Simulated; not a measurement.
# One crystal, many levels of theory: MoSSe/MoSSe (bilayer of trigonal-prismatic sheets), part 2 of 2

Aim: the gap of MoSSe/MoSSe (bilayer of trigonal-prismatic sheets) at several levels of theory on one structure, with the time that each takes.

Density functionals, hybrids and G0W0, plane waves, PAW. Known limits of the many-body steps: finite bands, screening cutoff and k mesh; no spin-orbit coupling in G0W0.

So far. Step 3 (PBE+SOC on the 9×9×1 mesh): Over mesh and listed points the gap is 0.850 eV, from k = Γ to k = (0.333, 0.333, 0.000). The least direct gap found is 1.022 eV, at k = (0.333, 0.333, 0.000). PBE+SOC against PBE: 0.850 − 0.866 = −0.016 eV, with the same mesh, set of files (read in its fully relativistic form for the spin-orbit run) and cutoff, and both edges at the same k points.

### 5. G0W0@PBE, 6×6×1 mesh, 555 empty bands, screening to 75 eV, PAW set soft_1 files

G0W0 replaces the xc potential by a self-energy built once from the orbitals of the start. Levels are corrected in the window of bands that the input names, at points of the mesh.

This step: G0W0 on PBE, plane waves, PAW; PAW set soft_1.

input.yaml reads:

```yaml
crystal:
  lattice:
    - [3.2167932101, 0.0, 0.0]
    - [-1.6083966051, 2.7858246387, 0.0]
    - [0.0, 0.0, 42.0]
  atoms:
    - { symbol: Mo, position: [0.3333333333, 0.6666666667, 0.4289612056] }
    - { symbol: S, position: [0.6666666667, 0.3333333333, 0.4653944444] }
    - { symbol: Se, position: [0.6666666667, 0.3333333333, 0.3882719404] }
    - { symbol: Mo, position: [0.6666666667, 0.3333333333, 0.5752284647] }
    - { symbol: S, position: [0.0, 0.0, 0.6117280596] }
    - { symbol: Se, position: [0.0, 0.0, 0.5345905573] }
  periodic: [true, true, false]
kpoints:
  mp_grid: { grid: [6, 6, 1] }
hamiltonian:
  xc: pbe
  pseudopotentials: { kind: paw, paw: { folder: soft_1 } }
scf:
  occupations: { method: fixed }
  convergence: { dr2_threshold: 1.0e-10 }
gw:
  n_empty_bands: 555
  ecut_chi: 75.0
  qp_bands: [v2, c2]
  qp_kpoints: band_edges
  screening: { model: contour_deformation }
```

On the command line:

```bash
dft run input.yaml --threads 4 --pin off --max-ram 17510MiB --backend cpu --events-out ev --progress --plain --runs-dir out
```

Numbers of over 12 decimals in the logs are rounded to 6 here.

The log of the run:

```text
[...]
Crystal: 6 atoms, lattice volume = 376.380 Å³
Basis set: ecut = 420 eV, 7473 PW (Γ)
Bands: 44, of which v1, the nominal top of the filled ones, is band 36 counted from 1 (35 counted from 0)
Symmetry: 6 space group operations
[...]
k-points: 7 of 36 (time reversal used)
[...]
1    38     -3.3166   -14.0018    -4.0266   -18.6318  0.7294    -2.7027    -2.7131  root
[...]
6    35     -5.8945   -19.1296     0.5436   -18.6990  0.7231    -5.7818    -5.7816  root
     6    36     -5.3511   -19.0929     0.5454   -18.6564  0.7227    -5.2424    -5.2421  root
     6    37     -4.2351   -16.0346    -3.7493   -20.4572  0.7177    -3.5491    -3.5618  root
     6    38     -3.6768   -16.0256    -3.7650   -20.4692  0.7170    -2.9858    -2.9983  root
[key lines of the parts left out:]
SCF converged after 17 iterations
Free energy (F): -22658.984704 eV
Fermi energy:    -5.102030 eV
```

It took 7.8 min on 4 threads of Intel Xeon Platinum 8375C at 2.90GHz (Ice Lake), shared host; peak memory 6.9 GiB.

This step gave:

```yaml
bands_summed: 591
plane_waves_in_the_screening_matrix: 539
g0w0_gap_over_the_corrected_points: 1.363 eV
k_of_the_valence_top: 0, 0, 0
k_of_the_conduction_bottom: 0.1667, 0.1667, 0
starting_gap_on_the_mesh: 0.8669 eV
z_at_the_valence_top: 0.7269
z_at_the_conduction_bottom: 0.7323
least_direct_g0w0_gap_over_the_corrected_points: 1.680 eV
```

Over all 7 irreducible mesh points the G0W0 gap is 1.363 eV, from k = Γ to k = (0.167, 0.167, 0.000). The PBE gap of this run on the mesh is 0.867 eV. Other states bound it: the two that bound the G0W0 gap lie 0.902 eV apart in PBE, so state for state the correction is 1.363 − 0.902 = +0.461 eV, while gap against gap it is 1.363 − 0.867 = +0.496 eV. The program's warnings for this run: metallic iterate.

### 6. Gap and time by level

Each gap is the least one over the points named; times are wall times on shared hosts, not benchmarks. A G0W0 time includes the run's own self-consistent start. Runs with listed points see these and the mesh alone, so an edge that moves elsewhere is missed. Rows marked * are further runs, not shown as steps, whose inputs differ from the G0W0 step on the same start in the columns given; solver thresholds can differ too.

```csv
level,mesh,"files, cutoff","bands summed, screening",points,gap (eV),valence top,conduction bottom,least direct gap (eV),time
PBE,9×9×1,"soft_1 PAW, 420 eV",-,mesh and path,0.866,Γ,"(0.333, 0.333, 0.000)",1.117,15 s
PBE+SOC,9×9×1,"soft_1 PAW, 420 eV",-,mesh and listed points,0.850,Γ,"(0.333, 0.333, 0.000)",1.022,78 s
HSE06,6×6×1,"soft_1 PAW, 420 eV",-,mesh and listed points,1.300,Γ,"(0.333, 0.333, 0.000)",1.517,2.7 min
G0W0@PBE*,6×6×1,"soft_1 PAW, 420 eV","260, 41 eV",all 7 irreducible mesh points,1.312,Γ,"(0.167, 0.167, 0.000)",1.701,2.6 min
G0W0@PBE,6×6×1,"soft_1 PAW, 420 eV","591, 75 eV",all 7 irreducible mesh points,1.363,Γ,"(0.167, 0.167, 0.000)",1.680,7.8 min
```

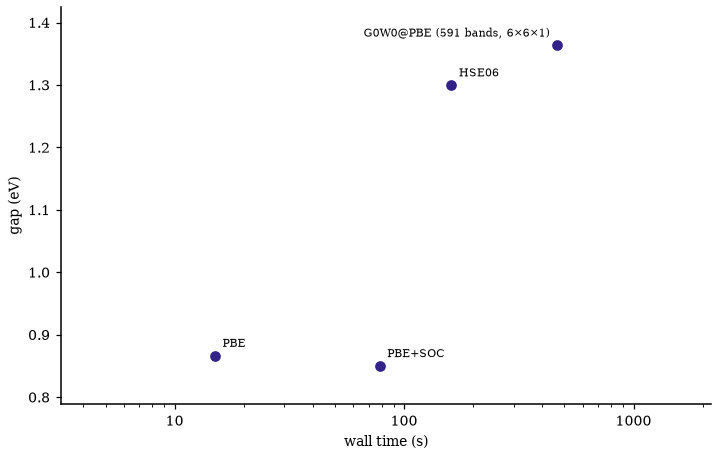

Gap against wall time for the runs shown as steps.

### 7. Outcome

```yaml
pbe_over_mesh_and_path: 0.866 eV
pbe_soc_over_mesh_and_listed_points: 0.850 eV
hse06_over_mesh_and_listed_points: 1.300 eV
g0w0_pbe_591_bands_6x6x1_over_all_7_irreducible_mesh_points: 1.363 eV
known_limits: finite bands, screening cutoff and k mesh; no spin-orbit coupling in G0W0
```

**Reading.** The rows run from 0.850 eV (PBE+SOC) to 1.363 eV (G0W0@PBE (591 bands, 6×6×1)). They differ in mesh, bands and screening cutoff of G0W0 and the points over which the gap was sought as well as in level, so only pairs that share these are like for like. PBE+SOC against PBE: 0.850 − 0.866 = −0.016 eV, with the same mesh, set of files (read in its fully relativistic form for the spin-orbit run) and cutoff, and both edges at the same k points. The spin-orbit run sees mesh and listed points alone, so its gap is an upper bound: the coupling can move an edge off these points, the more so as this crystal has no centre of inversion, and the change over the zone, its sign included where it is small, is not known. G0W0@PBE (591 bands, 6×6×1) moves the gap of its own start on the mesh by 1.363 − 0.867 = +0.496 eV, with other states at the edges (they lie 0.902 eV apart at the start). Both edges that PBE shows over mesh and path lie at k points where levels were corrected. G0W0 has the conduction bottom at another k point than that. Levels at other points were not corrected, so a lower G0W0 gap elsewhere in the zone is not ruled out. What spin-orbit coupling does to the G0W0 levels was not computed, so no sum with the G0W0 gap is formed. For G0W0@PBE: from 260 bands and 41 eV to 591 bands and 75 eV the gap moves by 1.363 − 1.312 = +0.051 eV; bands and screening cutoff rise together, so their parts are not told apart. Two runs can't test a law of convergence, so the limit is not known. For G0W0@PBE (591 bands, 6×6×1): the program's warnings for this run: metallic iterate. For the further run with 260 bands on the 6×6×1 mesh, the program warns: metallic iterate. The G0W0 runs are scalar-relativistic. No pair of G0W0 runs that differ in the mesh alone is shown (6×6×1 is a supercell whose nearest images lie 19 Å apart), so the error from the mesh is not known here. G0W0 is shown with one set of atomic data (soft_1 PAW), so the error from the files is not known here.

[Paths, hosts, dates, memory and timing lines, banners, echoed tables and standing remarks are left out of the program output.]

[Logs are printed without paths, hosts, clocks, repeated set-up lines and the standing remarks that a program may print on its own settings, such as how far it seeks lower states.]

[Runs of the session that timed out or met a known fault of the program may be left out.]

[Cells called generated may have been cut or substituted from an entry of the Crystallography Open Database or the Materials Project.]

[Hosts, paths, dates, database ids (printed as entryN), source tags and the programs' standing remarks are cut or masked in the printed files.]
